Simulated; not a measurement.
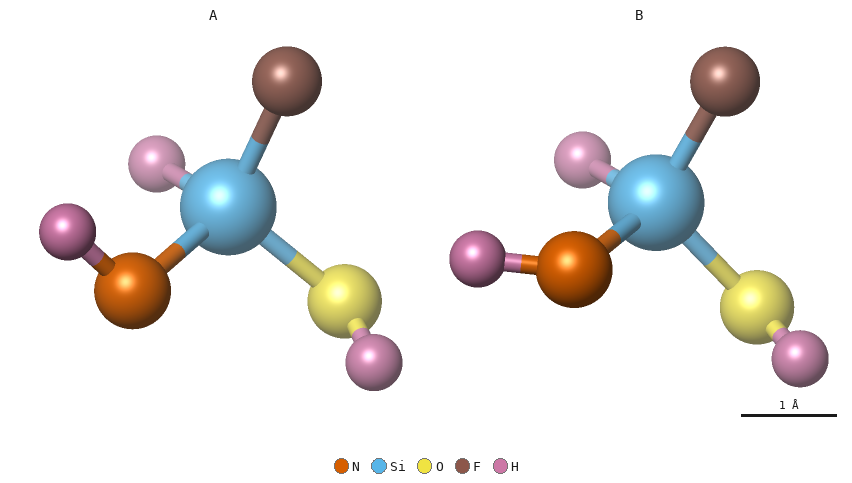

Two geometries of SiNH₃OF (multiplicity 2), drawn at one scale. One is the start of a relaxation, the other its converged end. A ball-and-stick model, seen at a tilt.

Theory: UKS PBE0-D4/def2-TZVP. (force threshold 0.005 eV/Å; at most 150 steps)

### Which of the two is the end point?

Structure B is the relaxed one. The start comes from PBE-D4/def2-SVP. An H atom moves most after the best rigid fit: 0.41 Å. Largest moves by element: H 0.41 Å, N 0.36 Å, F 0.16 Å, O 0.16 Å, Si 0.06 Å. Some distances before and after: F–Si 1.640 → 1.592 Å, O–Si 1.659 → 1.623 Å, N–Si 1.767 → 1.741 Å, H–Si 1.494 → 1.474 Å. Bond angles that change, for instance: N–Si–H 113.1° → 118.3°, Si–N–H 112.2° → 117.1°, N–Si–F 108.7° → 104.5°. Among other motions, groups turn about N–Si by about 55°. After 22 accepted moves (27 points after the start) the energy has fallen by 0.083 eV. Largest force component: 1.1 eV/Å at the start, 0.0028 eV/Å at the end. The line search rejected the trial steps at points 6, 12, 15, 17, 20 of the run, counted from 0. The forces were under the threshold at step 23 (counted from 0), but the run went on from there. The run took roughly 4 core-minutes on a shared host.
